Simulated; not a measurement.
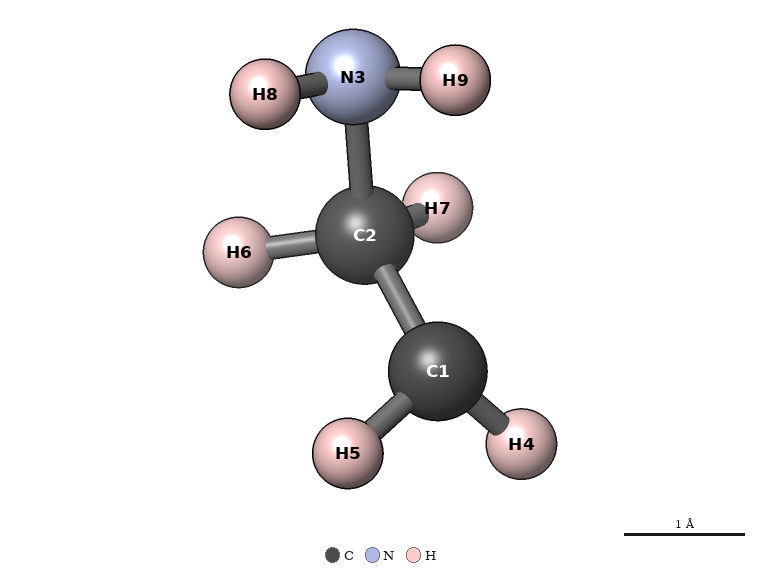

The view is orthographic, and the bar gives the scale. State: charge −1, singlet. The geometry was computed by an optimisation with PBE-D4/def2-SVPD. No frequency run is at hand to confirm it as a minimum.

Reconstruct the coordinates (Å) as seen: x to the right, y up, z towards the viewer, origin at the mean of the atomic positions.

```xyz
9
C2H6N
C    0.48  -1.05   0.27
C   -0.13   0.09  -0.49
N   -0.23   1.41   0.27
H    1.18  -1.66  -0.35
H   -0.27  -1.73   0.73
H   -1.18  -0.05  -0.87
H    0.48   0.32  -1.39
H   -0.96   1.27   0.98
H    0.63   1.39   0.85
```

Timing: the run behind this (9 atoms in its input) took 35 s of wall time on 2 threads of Arm Neoverse V1. The host was shared, and the program was a development build.
